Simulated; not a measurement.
```sh
dft run in.yaml --threads 2 --pin off --events-out ev --progress --plain --max-ram 4352MiB
```

```yaml
crystal:
  periodic: [false, false, false]
  atoms:
    - {symbol: C, position_ang: [-1.124500, 0.985764, -1.426510]}
    - {symbol: Si, position_ang: [-0.073106, 0.377026, -0.255352]}
    - {symbol: C, position_ang: [0.571196, -0.921562, 0.729731]}
    - {symbol: F, position_ang: [0.134458, -1.161767, 2.036187]}
    - {symbol: H, position_ang: [-1.075896, 2.051984, -1.673402]}
    - {symbol: H, position_ang: [1.567848, -1.331445, 0.589346]}
basis:
  gaussian: {orbitals: "def2-TZVPPD.json"}
total_charge: -1
hamiltonian: {xc: {name: wB97M-V}}
```

Work out the structure from the coordinates.

The species is C₂H₂FSi⁻. The point group is C1. Coordination, clear cases only: 1 C bent; 1 Si bent.

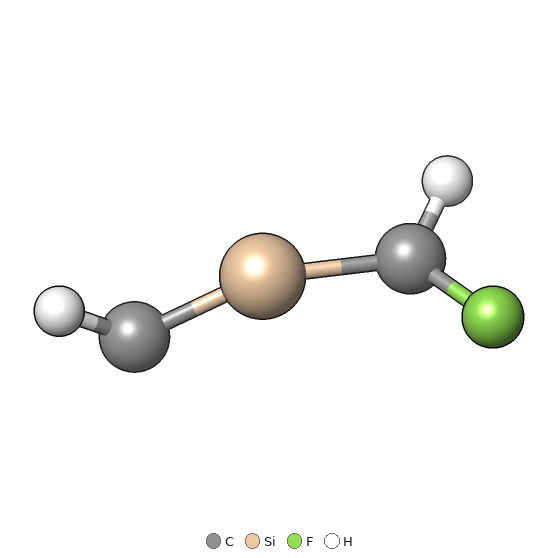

Cost: the wB97M-V/def2-TZVPPD run behind this (6 atoms in its input) took 9 s of wall time on 2 threads of Intel Xeon Platinum 8259CL. The host was shared, so the time is rough. The program was a development build.
